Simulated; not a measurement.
Ligand exchange: CH2BrF + GaH2(CH3) → C2H5F + GaH2Br

Species: CH2BrF `FCBr`, singlet; GaH2(CH3), singlet; C2H5F `CCF`, singlet; GaH2Br `[GaH2][Br]`, singlet. The partners trade Br for CH3: C–Br and Ga–CH3 bonds give way to C–CH3 and Ga–Br.

Shapes, held fixed at every level: PBE0-D4/def2-TZVP. Programs: an electronic-structure code. Electronic energies: no zero-point or thermal term.

| level | kind | ΔE (kJ/mol) | less CCSD(T)/def2-TZVPP | core time (sum over the molecules) |
| --- | --- | --- | --- | --- |
| HF/def2-SVP | Hartree–Fock | -216.0 | -39.5 | – |
| PBE-D4/def2-TZVPP | GGA | -167.4 | +9.1 | 10 s |
| r2SCAN-D4/def2-TZVPP | meta-GGA | -177.5 | -1.0 | 19 s |
| B3LYP-D4/def2-TZVPP | global hybrid | -176.7 | -0.2 | 14 s |
| wB97X-V/def2-TZVPP | range-separated hybrid | -179.1 | -2.6 | 31 s |
| CCSD(T)/def2-SVP | coupled cluster or CI | -197.5 | -21.0 | 9 s |
| CCSD(T)/def2-TZVPP | coupled cluster or CI | -176.5 | 0.0 | 82 s |

The highest level, CCSD(T)/def2-TZVPP, gives ΔE = -176.5 kJ/mol; the levels span -216.0 to -167.4. The column of differences is taken from that level and isn't an error. No measured value is set beside it here. Relativity is left out for Br, Ga. Outer-core shells of Br, Ga are correlated in most correlated rows, in sets that cover them unevenly. Core time is wall time times threads, on shared x86 and Arm servers, and rough.

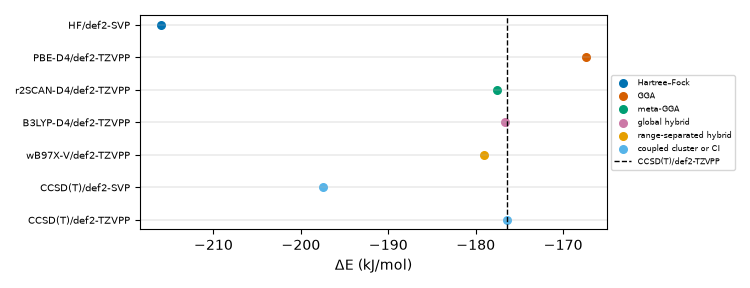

The values of the table, level by level.

Time and hardware: 27 timed runs behind this (inputs of 4 to 8 atoms) took 0.7 to 30 s of wall time each (median 2.2 s), on 2 threads (processor not recorded). For example: CCSD(T)/def2-SVP single point (4 runs), 0.7 to 1.6 s each; B3LYP-D4/def2-TZVPP single point (4 runs), 1.1 to 2.2 s each; wB97X-V/def2-TZVPP single point (4 runs), 2.3 to 5.5 s each; PBE0-D4/def2-TZVP vibrational analysis (3 runs), 14 to 30 s each. This isn't a like-for-like benchmark. The program was a development build.
